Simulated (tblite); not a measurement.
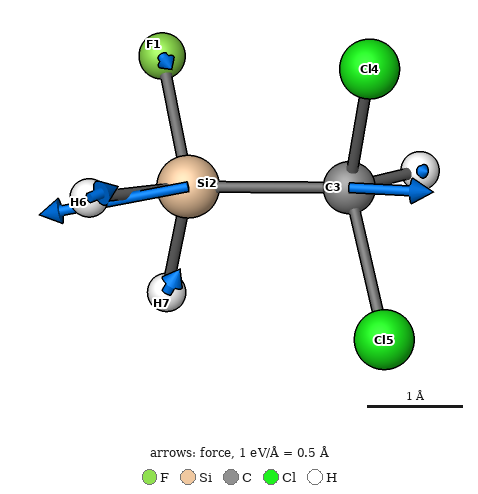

Starting geometry of CH$_{3}$Cl$_{2}$FSi with the computed forces as blue arrows. The picture is a ball-and-stick view, seen at a tilt.

The calculation used GFN2-xTB geometry optimisation, gas phase (tblite). 

Q: Is this structure relaxed? If not, where do the atoms go?

A: It isn't relaxed: the largest force vector, on the Si atom, is 3.28 eV/Å. The final displacements follow the starting forces only in part (cosine between the two patterns 0.60). The Si atom moves most after the best rigid fit: 0.10 Å. Largest moves by element: Si 0.10 Å, H 0.09 Å, Cl 0.04 Å, F 0.04 Å, C 0.02 Å. Some distances before and after: C–Si 1.823 → 1.922 Å, H–Si 1.497 → 1.448 Å, C–Cl 1.791 → 1.779 Å, C–Cl 1.771 → 1.781 Å. Among the angles between lasting bonds that change: H–Si–H 107.3° → 118.6°, F–Si–C 110.1° → 105.2°, Si–C–H 111.8° → 115.1°. After 26 geometry steps the energy has fallen by 4.20 kcal/mol.

Timing: the GFN2-xTB geometry optimisation behind this (8 atoms in its input) took 0.21 s on one thread of Arm Neoverse N1, with a peak memory of 0.18 GiB. The host was shared with other jobs, which can slow a run.
